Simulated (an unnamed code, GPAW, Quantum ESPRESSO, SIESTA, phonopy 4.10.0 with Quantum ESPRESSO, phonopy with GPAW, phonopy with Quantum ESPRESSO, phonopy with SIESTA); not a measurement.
## KNbS3 (Pm-3m): modes at Γ in several programs

Wanted: relaxed cell and Γ modes of KNbS3 (Pm-3m), from more than one program.

Calculated with Quantum ESPRESSO 7.5; DFT LDA, plane waves, GBRV ultrasoft pseudopotentials (first level).

The structure was built from a prototype and need not be the compound's stable phase.

## Step 1: Starting point

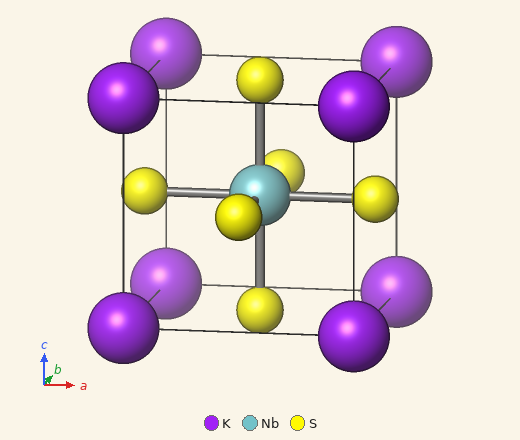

Start, viewed slightly off an axis; potassium purple, niobium teal, sulfur yellow. Some periodic images of atoms are drawn too.

As a file:

```cif
data_structure
_symmetry_space_group_name_H-M 'Pm-3m'
_symmetry_Int_Tables_number 221
_cell_length_a 4.8608
_cell_length_b 4.8608
_cell_length_c 4.8608
_cell_angle_alpha 90.000
_cell_angle_beta 90.000
_cell_angle_gamma 90.000
_cell_volume 114.85
loop_
_atom_site_label
_atom_site_type_symbol
_atom_site_symmetry_multiplicity
_atom_site_Wyckoff_symbol
_atom_site_fract_x
_atom_site_fract_y
_atom_site_fract_z
_atom_site_occupancy
K1 K 1 a 0.00000 0.00000 0.00000 1
Nb1 Nb 1 b 0.50000 0.50000 0.50000 1
S1 S 3 c 0.50000 0.50000 0.00000 1
```

## Step 2: A probe with smearing

A cheap run with smearing and empty bands tells whether the crystal has a gap, which sets the smearing width and the k meshes later on.

This step: DFT LDA, scalar-relativistic, plane waves, PAW; PAW set soft_1 (unnamed code).

The input, input.yaml:

```yaml
crystal:
  lattice:
    - [4.8608, 0.0, 0.0]
    - [0.0, 4.8608, 0.0]
    - [0.0, 0.0, 4.8608]
  atoms:
    - { symbol: K, position: [0.0, 0.0, 0.0] }
    - { symbol: Nb, position: [0.5, 0.5, 0.5] }
    - { symbol: S, position: [0.5, 0.5, 0.0] }
    - { symbol: S, position: [0.5, 0.0, 0.5] }
    - { symbol: S, position: [0.0, 0.5, 0.5] }
kpoints:
  mp_grid: { grid: [4, 4, 4] }
hamiltonian:
  xc: lda
  pseudopotentials: { kind: paw, paw: { folder: soft_1 }, xc_functional: pbe }
scf:
  occupations: { method: gaussian, width: 0.1 }
output:
  forces: true
  stress: true
  eigenvalues: true
```

Started as:

```sh
> dft run input.yaml --threads 4 --pin off --max-ram 9216MiB --backend cpu --events-out ev --progress --plain --runs-dir out
```

Numbers of over 12 decimals in the logs are rounded to 6 here.

Log:

```text
Engine: dft, aarch64-unknown-linux-gnu
Pseudopotentials: kind: paw
Pseudopotential: K, paw, valence charge 9, recommended cutoff 420 eV (normal), soft_1/K.paw
Pseudopotential: Nb, paw, valence charge 13, recommended cutoff 420 eV (normal), soft_1/Nb.paw
Pseudopotential: S, paw, valence charge 6, recommended cutoff 420 eV (normal), soft_1/S.paw
Functional definition: SPW92
  exchange = slater_x
  correlation = pw_c
Crystal: 5 atoms, lattice volume = 114.848 Å³
Basis set: ecut = 420 eV, 2205 PW (Γ)
Bands: 25, of which v1, the nominal top of the filled ones, is band 20 counted from 1 (19 counted from 0)
Symmetry: 48 space group operations
Space group: Pm-3m (ITA 221), of the structure as read, at distance tolerance 4.9e-5 Å
k-points: 10 of 64
Non-local potential: K, projectors of the file, l = 0: 3, l = 1: 2, l = 2: 2
Non-local potential: Nb, projectors of the file, l = 0: 3, l = 1: 2, l = 2: 2, l = 3: 1
[...]
--- Forces (eV/Å), atoms counted from 1 ---
  atom   1  K      0.00000000    -0.00000000    -0.00000000
  atom   2  Nb     0.00000000    -0.00000000    -0.00000000
  atom   3  S     -0.00000000    -0.00000000     0.00000000
  atom   4  S     -0.00000000     0.00000000     0.00000000
  atom   5  S      0.00000000    -0.00000000     0.00000000
  max |Σ_I F_I| component: 4.63e-29 eV/Å
--- Stress (GPa, compression-positive) ---
       -4.602006       0.000000      -0.000000
        0.000000      -4.602006       0.000000
        0.000000       0.000000      -4.602006
  P = ⅓ Tr σ = -4.6020 GPa (-46.020 kbar)
--- Band table (eV; the first three rows and the last of 10) ---
  k-point 0: bands = [... 16 lower, 5.2998, 5.8168, 5.8168, 5.8168, 5.9831, 5.9831, 5.9831, 7.9367, ... 1 higher]
  k-point 1: bands = [... 16 lower, 4.6685, 5.0108, 5.7293, 5.7293, 5.8475, 7.4431, 7.4431, 7.9654, ... 1 higher]
  k-point 2: bands = [... 16 lower, 4.0343, 4.7619, 5.6989, 5.6989, 5.8790, 7.9853, 8.4517, 8.4517, ... 1 higher]
  k-point 9: bands = [... 16 lower, 2.2409, 6.6188, 6.6188, 6.6188, 8.8389, 8.8389, 8.8389, 10.5895, ... 1 higher]
[key lines of the parts left out:]
SCF converged after 8 iterations
Free energy (F): -8552.571275 eV
Fermi energy:    6.285851 eV
```

The job ended after 0.64 s (4 threads of Arm Neoverse V2, shared host; peak memory 0.35 GiB).

Numbers from this step:

| Quantity | Value |
| --- | --- |
| pressure | -4.602 GPa |
| volume per atom | 22.97 Å³ |
| gap on the k-mesh | 0 eV |

No gap opens on this mesh, so smearing is kept; the start stands at -4.6 GPa.

## Step 3: The level's own cell, Quantum ESPRESSO LDA

A level has its own equilibrium cell, which is sought here; levels that aren't relaxed below take the first one's cell. Plane waves with GBRV ultrasoft potentials: the basis doesn't move with the atoms and converges with the cutoff.

This step: DFT LDA, plane waves, GBRV ultrasoft pseudopotentials (Quantum ESPRESSO 7.5).

The input, relax.py:

```python
import os
import numpy as np
from ase.io import read, write
from ase.calculators.espresso import Espresso, EspressoProfile
from ase.constraints import FixSymmetry
from ase.optimize import BFGS
from ase.filters import FrechetCellFilter

def calculator(label):
    return Espresso(profile=EspressoProfile(command='mpirun -n 4 pw.x -nk 4', pseudo_dir=os.path.abspath('pseudo')), directory=label,
                    pseudopotentials={'K': 'K.upf', 'Nb': 'Nb.upf', 'S': 'S.upf'}, kpts=(8, 8, 8),
                    input_data=dict(ecutwfc=54.0, ecutrho=324.0, occupations='smearing', smearing='fd', degauss=0.00735, conv_thr=1e-10,
                                    mixing_beta=0.7, electron_maxstep=200, tprnfor=True, tstress=True, disk_io='none'))

atoms = read('POSCAR')
atoms.set_constraint(FixSymmetry(atoms, symprec=1e-3))
atoms.calc = calculator('relax')
opt = BFGS(FrechetCellFilter(atoms), trajectory='relax.traj')
if not opt.run(fmax=0.002, steps=80):
    raise RuntimeError('relaxation not converged')
print('cell', atoms.cell.cellpar().round(4), 'volume per atom', round(atoms.get_volume() / len(atoms), 4))
```

The input, POSCAR:

```
K  Nb S 
 1.0000000000000000
     4.8608000000000002    0.0000000000000000    0.0000000000000000
     0.0000000000000000    4.8608000000000002    0.0000000000000000
     0.0000000000000000    0.0000000000000000    4.8608000000000002
 K   Nb  S  
   1   1   3
Direct
  0.0000000000000000  0.0000000000000000  0.0000000000000000
  0.5000000000000000  0.5000000000000000  0.5000000000000000
  0.5000000000000000  0.5000000000000000  0.0000000000000000
  0.5000000000000000  0.0000000000000000  0.5000000000000000
  0.0000000000000000  0.5000000000000000  0.5000000000000000
```

Started as:

```sh
> python relax.py
```

Log:

```text
[clock times left out]
Step          Energy          fmax
BFGS:    0    -3370.111188        0.605633
BFGS:    1    -3370.126111        0.549899
BFGS:    2    -3370.192201        0.037554
BFGS:    3    -3370.192567        0.002120
BFGS:    4    -3370.192564        0.000080
cell [ 4.7752  4.7752  4.7752 90.     90.     90.    ] volume per atom 21.7771
```

Relaxation path:

```csv
step,energy less that of the first step (eV),volume (Å³)
1,0.0000,114.85
2,-0.0149,114.25
3,-0.0810,108.55
4,-0.0814,108.90
5,-0.0814,108.89
```

```csv
"conventional cell, symmetrised",before,after,change
a (Å),4.861,4.775,-1.8 %
b (Å),4.861,4.775,-1.8 %
c (Å),4.861,4.775,-1.8 %
volume (Å³/atom),22.97,21.78,-5.2 %
```

The relaxed structure:

```
K Nb S
1.0
     4.77519    0.00000    0.00000
     0.00000    4.77519    0.00000
     0.00000    0.00000    4.77519
K Nb S
1 1 3
Direct
  0.00000 0.00000 0.00000
  0.50000 0.50000 0.50000
  0.50000 0.50000 0.00000
  0.50000 0.00000 0.50000
  0.00000 0.50000 0.50000
```

Worked out from the results:

```
volume per atom : 21.78 Å³
```

The cutoff is raised for this step, since the stress converges more slowly than the forces and a low one would shrink the cell.

## Step 4: Displaced cells, Quantum ESPRESSO LDA (own cell)

At the zone centre all cells move alike, so single atoms of the unit cell are moved, by 0.02 Å along the few directions that symmetry leaves unlike.

The input, forces.py:

```python
import os
import numpy as np
from ase.io import read, write
from ase.calculators.espresso import Espresso, EspressoProfile
from glob import glob

def calculator(label):
    return Espresso(profile=EspressoProfile(command='mpirun -n 4 pw.x -nk 4', pseudo_dir=os.path.abspath('pseudo')), directory=label,
                    pseudopotentials={'K': 'K.upf', 'Nb': 'Nb.upf', 'S': 'S.upf'}, kpts=(8, 8, 8),
                    input_data=dict(ecutwfc=40.0, ecutrho=240.0, occupations='smearing', smearing='fd', degauss=0.00735, conv_thr=1e-10,
                                    mixing_beta=0.7, electron_maxstep=200, tprnfor=True, tstress=False, disk_io='none'))

forces = []
for name in sorted(glob('POSCAR-*')):
    atoms = read(name, format='vasp')
    atoms.calc = calculator(name.replace('POSCAR', 'disp'))
    forces.append(atoms.get_forces())
    print(name, 'energy', round(atoms.get_potential_energy(), 6), 'eV  largest force', round(float(abs(forces[-1]).max()), 5), 'eV/A', flush=True)
np.save('forces.npy', np.array(forces))
```

The input, POSCAR:

```
K  Nb S 
 1.0000000000000000
     4.7751859999999979    0.0000000000000000    0.0000000000000000
     0.0000000000000000    4.7751859999999979    0.0000000000000000
     0.0000000000000000    0.0000000000000000    4.7751859999999979
 K   Nb  S  
   1   1   3
Direct
  0.0000000000000000  0.0000000000000000  0.0000000000000000
  0.5000000000000000  0.5000000000000000  0.5000000000000000
  0.5000000000000000  0.5000000000000000  0.0000000000000000
  0.5000000000000000  0.0000000000000000  0.5000000000000000
  0.0000000000000000  0.5000000000000000  0.5000000000000000
```

The input, displace.py:

```python
import phonopy
from phonopy.interface.calculator import read_crystal_structure, write_supercells_with_displacements

cell, info = read_crystal_structure('POSCAR', interface_mode='vasp')
ph = phonopy.Phonopy(cell, supercell_matrix=[1, 1, 1], primitive_matrix='P')
ph.generate_displacements(distance=0.02)
write_supercells_with_displacements('vasp', ph.supercell, ph.supercells_with_displacements)
ph.save('phonopy_disp.yaml')
print(len(ph.supercells_with_displacements), 'displaced supercells of', len(ph.supercell), 'atoms')
```

Started as:

```sh
> python displace.py
> python forces.py
```

Log:

```text
POSCAR-001 energy -3370.149605 eV  largest force 0.02038 eV/A
POSCAR-002 energy -3370.149074 eV  largest force 0.10528 eV/A
POSCAR-003 energy -3370.148392 eV  largest force 0.17005 eV/A
```

Hardware: 4 MPI ranks.

The largest force components lie between 0.020 and 0.17 eV/Å. The forces are taken at 40 Ry, well under the cutoff of the relaxation, so they carry a larger basis error.

## Step 5: From forces to phonons, Quantum ESPRESSO LDA (own cell)

Forces over shifts give the constants, symmetry fills in the rest, and the drift of the forces is removed so that the acoustic modes vanish at Γ.

The input, phonons.py:

```python
import numpy as np
import phonopy

ph = phonopy.load('phonopy_disp.yaml', produce_fc=False, is_nac=False)
f = np.load('forces.npy')
ph.forces = f - f.mean(axis=1, keepdims=True)
ph.produce_force_constants()
ph.symmetrize_force_constants()
ph.run_qpoints([[0, 0, 0]])
print('THz', np.round(ph.qpoints.frequencies[0], 3))
ph.set_irreps([0, 0, 0], degeneracy_tolerance=0.05)
ph.show_irreps()
```

Started as:

```sh
> python phonons.py
```

Log:

```text
THz [-0.    -0.     0.     2.393  2.393  2.393  3.509  3.509  3.509  3.699
  3.699  3.699 10.593 10.593 10.593]

-------------------------------
  Irreducible representations
-------------------------------
q-point: [0. 0. 0.]
Point group: m-3m
Point group at q-point: m-3m

Original rotation matrices:

     1         2         3         4         5         6
 --------  --------  --------  --------  --------  --------
  1  0  0  -1  0  0   0 -1  0   0  1  0  -1  0  0   1  0  0
  0  1  0   0 -1  0   1  0  0  -1  0  0   0 -1  0   0  1  0
  0  0  1   0  0 -1   0  0  1   0  0 -1   0  0  1   0  0 -1

     7         8         9        10        11        12
 --------  --------  --------  --------  --------  --------
  0  1  0   0 -1  0   1  0  0  -1  0  0   0 -1  0   0  1  0
 -1  0  0   1  0  0   0 -1  0   0  1  0  -1  0  0   1  0  0
  0  0  1   0  0 -1   0  0 -1   0  0  1   0  0 -1   0  0  1

    13        14        15        16        17        18
 --------  --------  --------  --------  --------  --------
 -1  0  0   1  0  0   0  1  0   0 -1  0   0  0  1   0  0 -1
  0  1  0   0 -1  0   1  0  0  -1  0  0   1  0  0  -1  0  0
  0  0 -1   0  0  1   0  0 -1   0  0  1   0  1  0   0 -1  0

    19        20        21        22        23        24
 --------  --------  --------  --------  --------  --------
  0  0  1   0  0 -1   0  0  1   0  0 -1   0  0  1   0  0 -1
  0 -1  0   0  1  0  -1  0  0   1  0  0   0  1  0   0 -1  0
  1  0  0  -1  0  0   0 -1  0   0  1  0  -1  0  0   1  0  0

    25        26        27        28        29        30
 --------  --------  --------  --------  --------  --------
  0  0 -1   0  0  1   0  0 -1   0  0  1   0  0 -1   0  0  1
  1  0  0  -1  0  0   0 -1  0   0  1  0  -1  0  0   1  0  0
  0 -1  0   0  1  0  -1  0  0   1  0  0   0  1  0   0 -1  0

    31        32        33        34        35        36
 --------  --------  --------  --------  --------  --------
  0  0 -1   0  0  1   0  1  0   0 -1  0   1  0  0  -1  0  0
[...]
37        38        39        40        41        42
 --------  --------  --------  --------  --------  --------
[...]
43        44        45        46        47        48
 --------  --------  --------  --------  --------  --------
[...]
Transformation matrix:

 1.000  0.000  0.000
 0.000  1.000  0.000
 0.000  0.000  1.000

Rotation matrices after transformation matrix:

     E         i        C4        S4       C4^2       sgh
 --------  --------  --------  --------  --------  --------
[...]
C4        S4       C4^2       sgh       C2        sgd
 --------  --------  --------  --------  --------  --------
[...]
C4^2       sgh       C2        sgd       C3        S6
 --------  --------  --------  --------  --------  --------
[...]
C2        sgd       C3        S6        C4        S4
 --------  --------  --------  --------  --------  --------
[...]
C3        S6        C2        sgd       C3        S6
 --------  --------  --------  --------  --------  --------
[...]
C4        S4        C3        S6        C4        S4
 --------  --------  --------  --------  --------  --------
[...]
0  1  0   0 -1  0   0  0  1   0  0 -1   0  0  1   0  0 -1
  1  0  0  -1  0  0   1  0  0  -1  0  0   0 -1  0   0  1  0

    C3        S6        C2        sgd       C3        S6
 --------  --------  --------  --------  --------  --------
  0 -1  0   0  1  0  -1  0  0   1  0  0   0 -1  0   0  1  0
  0  0  1   0  0 -1   0  0  1   0  0 -1   0  0 -1   0  0  1
 -1  0  0   1  0  0   0  1  0   0 -1  0   1  0  0  -1  0  0

    C2        sgd       C3        S6        C4        S4
 --------  --------  --------  --------  --------  --------
 -1  0  0   1  0  0   0  1  0   0 -1  0   1  0  0  -1  0  0
  0  0 -1   0  0  1   0  0 -1   0  0  1   0  0 -1   0  0  1
  0 -1  0   0  1  0  -1  0  0   1  0  0   0  1  0   0 -1  0

Character table:

  1 (  -0.000): T1u
    ( 3,   0.0) ( 3, 180.0) ( 1,   0.0) ( 1, 180.0) ( 1, 180.0) ( 1,   0.0)
    ( 1,   0.0) ( 1, 180.0) ( 1, 180.0) ( 1,   0.0) ( 1, 180.0) ( 1,   0.0)
    ( 1, 180.0) ( 1,   0.0) ( 1, 180.0) ( 1,   0.0) ( 0,   0.0) ( 0,   0.0)
    ( 1, 180.0) ( 1,   0.0) ( 0,   0.0) ( 0,   0.0) ( 1,   0.0) ( 1, 180.0)
    ( 0,   0.0) ( 0,   0.0) ( 1, 180.0) ( 1,   0.0) ( 0,   0.0) ( 0,   0.0)
    ( 1,   0.0) ( 1, 180.0) ( 0,   0.0) ( 0,   0.0) ( 1,   0.0) ( 1, 180.0)
    ( 0,   0.0) ( 0,   0.0) ( 1, 180.0) ( 1,   0.0) ( 0,   0.0) ( 0,   0.0)
    ( 1, 180.0) ( 1,   0.0) ( 0,   0.0) ( 0,   0.0) ( 1,   0.0) ( 1, 180.0)

  4 (   2.393): T1u
    ( 3,   0.0) ( 3, 180.0) ( 1,   0.0) ( 1, 180.0) ( 1, 180.0) ( 1,   0.0)
    ( 1,   0.0) ( 1, 180.0) ( 1, 180.0) ( 1,   0.0) ( 1, 180.0) ( 1,   0.0)
    ( 1, 180.0) ( 1,   0.0) ( 1, 180.0) ( 1,   0.0) ( 0,   0.0) ( 0,   0.0)
    ( 1, 180.0) ( 1,   0.0) ( 0,   0.0) ( 0,   0.0) ( 1,   0.0) ( 1, 180.0)
    ( 0,   0.0) ( 0,   0.0) ( 1, 180.0) ( 1,   0.0) ( 0,   0.0) ( 0,   0.0)
    ( 1,   0.0) ( 1, 180.0) ( 0,   0.0) ( 0,   0.0) ( 1,   0.0) ( 1, 180.0)
    ( 0,   0.0) ( 0,   0.0) ( 1, 180.0) ( 1,   0.0) ( 0,   0.0) ( 0,   0.0)
    ( 1, 180.0) ( 1,   0.0) ( 0,   0.0) ( 0,   0.0) ( 1,   0.0) ( 1, 180.0)

  7 (   3.509): T1u
[...]
10 (   3.699): T2u
[...]
13 (  10.593): T1u
    ( 3,   0.0) ( 3, 180.0) ( 1,   0.0) ( 1, 180.0) ( 1, 180.0) ( 1,   0.0)
    ( 1,   0.0) ( 1, 180.0) ( 1, 180.0) ( 1,   0.0) ( 1, 180.0) ( 1,   0.0)
    ( 1, 180.0) ( 1,   0.0) ( 1, 180.0) ( 1,   0.0) ( 0,   0.0) ( 0,   0.0)
    ( 1, 180.0) ( 1,   0.0) ( 0,   0.0) ( 0,   0.0) ( 1,   0.0) ( 1, 180.0)
    ( 0,   0.0) ( 0,   0.0) ( 1, 180.0) ( 1,   0.0) ( 0,   0.0) ( 0,   0.0)
    ( 1,   0.0) ( 1, 180.0) ( 0,   0.0) ( 0,   0.0) ( 1,   0.0) ( 1, 180.0)
    ( 0,   0.0) ( 0,   0.0) ( 1, 180.0) ( 1,   0.0) ( 0,   0.0) ( 0,   0.0)
    ( 1, 180.0) ( 1,   0.0) ( 0,   0.0) ( 0,   0.0) ( 1,   0.0) ( 1, 180.0)
```

Worked out from the results:

* highest optical zone-centre mode (no LO-TO term): 353.4 cm⁻¹
* lowest optical zone-centre mode: 79.82 cm⁻¹

No LO-TO term; unit eigenvectors of the mass-weighted matrix. The modes at Γ (shares of kinetic energy by element, %):

```csv
mode,frequency (cm⁻¹),symmetry,K %,Nb %,S %
1,0.0,T1u,17,41,42
2,0.0,T1u,17,41,42
3,0.0,T1u,17,41,42
4,79.8,T1u,58,37,4
5,79.8,T1u,58,37,4
6,79.8,T1u,58,37,4
7,117.0,T1u,25,17,59
8,117.0,T1u,25,17,59
9,117.0,T1u,25,17,59
10,123.4,T2u,0,0,100
11,123.4,T2u,0,0,100
12,123.4,T2u,0,0,100
13,353.4,T1u,0,5,95
14,353.4,T1u,0,5,95
15,353.4,T1u,0,5,95
```

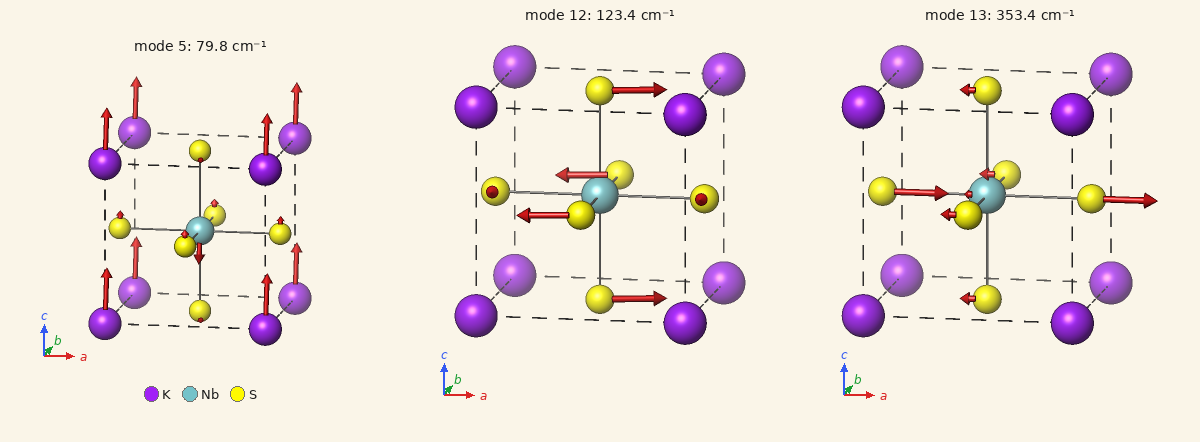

Displacement patterns of modes 5, 12 and 13 at Γ; arrows are exaggerated. Some periodic images of atoms are drawn too.

The lowest optical mode at Γ lies at 80 cm⁻¹.

## Step 6: The level's own cell, GPAW LDA

A level has its own equilibrium cell, which is sought here; levels that aren't relaxed below take the first one's cell. Plane waves don't move with the atoms and converge with the cutoff; the PAW setups add fixed atomic parts.

This step: DFT LDA, scalar-relativistic, plane waves, GPAW PAW setups (GPAW 26.7.0).

The input, relax.py:

```python
import os
import numpy as np
from ase.io import read, write
from gpaw import GPAW, PW, FermiDirac
from ase.constraints import FixSymmetry
from ase.optimize import BFGS
from ase.filters import FrechetCellFilter

def calculator(label):
    return GPAW(mode=PW(650), xc='LDA', kpts={'size': (8, 8, 8), 'gamma': True}, occupations=FermiDirac(0.1),
                convergence={'forces': 1e-4, 'density': 1e-7}, maxiter=200, txt=label + '.txt')

atoms = read('POSCAR')
atoms.set_constraint(FixSymmetry(atoms, symprec=1e-3))
atoms.calc = calculator('relax')
opt = BFGS(FrechetCellFilter(atoms), trajectory='relax.traj')
if not opt.run(fmax=0.002, steps=80):
    raise RuntimeError('relaxation not converged')
print('cell', atoms.cell.cellpar().round(4), 'volume per atom', round(atoms.get_volume() / len(atoms), 4))
```

POSCAR is that of step 4.

Started as:

```sh
> mpirun -n 4 gpaw python relax.py
```

Log:

```text
[clock times left out]
Step          Energy          fmax
BFGS:    0      -32.034080        0.045818
BFGS:    1      -32.034124        0.041119
BFGS:    2      -32.034341        0.000224
cell [ 4.7691  4.7691  4.7691 90.     90.     90.    ] volume per atom 21.6939
cell [ 4.7691  4.7691  4.7691 90.     90.     90.    ] volume per atom 21.6939
cell [ 4.7691  4.7691  4.7691 90.     90.     90.    ] volume per atom 21.6939
cell [ 4.7691  4.7691  4.7691 90.     90.     90.    ] volume per atom 21.6939
```

Relaxation path:

```csv
step,energy less that of the first step (eV),volume (Å³)
1,0.0000,108.89
2,0.0000,108.84
3,-0.0003,108.47
```

```csv
"conventional cell, symmetrised",before,after,change
a (Å),4.775,4.769,-0.1 %
b (Å),4.775,4.769,-0.1 %
c (Å),4.775,4.769,-0.1 %
volume (Å³/atom),21.78,21.69,-0.4 %
```

Final coordinates:

```xyz
5
Lattice="4.7691 0.0000 0.0000 0.0000 4.7691 0.0000 0.0000 0.0000 4.7691" Properties=species:S:1:pos:R:3 pbc="T T T"
K     0.0000    0.0000    0.0000
Nb    2.3845    2.3845    2.3845
S     2.3845    2.3845    0.0000
S     2.3845    0.0000    2.3845
S     0.0000    2.3845    2.3845
```

Worked out from the results:

- volume per atom: 21.69 Å³

Its volume is 0.4 % below that of the first level. The cutoff is raised for this step, since the stress converges more slowly than the forces and a low one would shrink the cell.

(Continued in part 2 of 3.)

[Host names and launcher messages were left out of these logs when they were recorded.]

[Logs are printed without paths, hosts, clocks, repeated set-up lines and the standing remarks that a program may print on its own settings, such as how far it seeks lower states.]

[Hosts, paths, dates, database ids (printed as entryN), source tags and the programs' standing remarks are cut or masked in the printed files.]
